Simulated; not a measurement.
```xyz
9
charge 0, multiplicity 1
B     0.3008   -0.2695    1.6316
C     0.4941    0.4214    0.2962
O     1.2505   -0.7786    0.8605
Si   -0.5227    0.0675   -1.2290
H    -1.3520    1.2683   -1.5160
H     1.1309    1.3062    0.2738
H    -1.4049   -1.1007   -0.9746
H     0.3366   -0.2194   -2.4078
H    -0.1645   -0.4757    2.6999
```

Describe the molecule in this file.

The molecule is CH5BOSi. This geometry has C1 symmetry. Coordination, clear cases only: 1 Si tetrahedral.

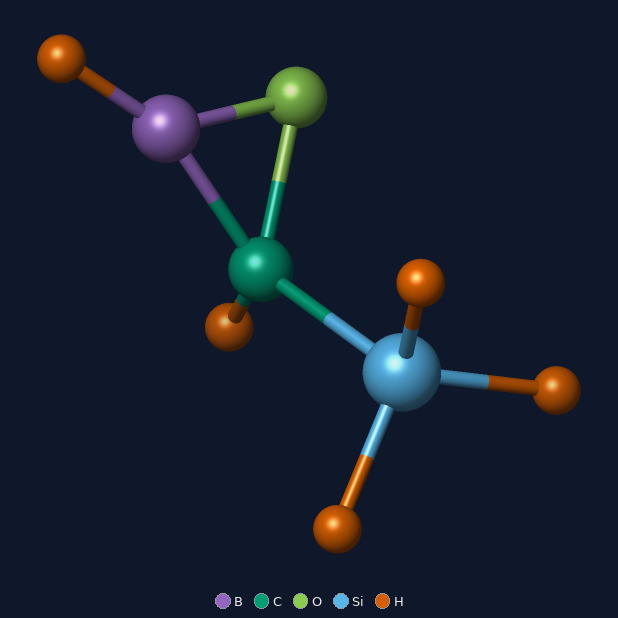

Simulated data, not a measurement (program: the program).

Time and hardware: the PBE0-D4/def2-TZVPP run behind this (9 atoms in its input) took 3.1 s (wall time) on 2 threads of AMD EPYC 7R43. The host was shared, and the program was a development build.
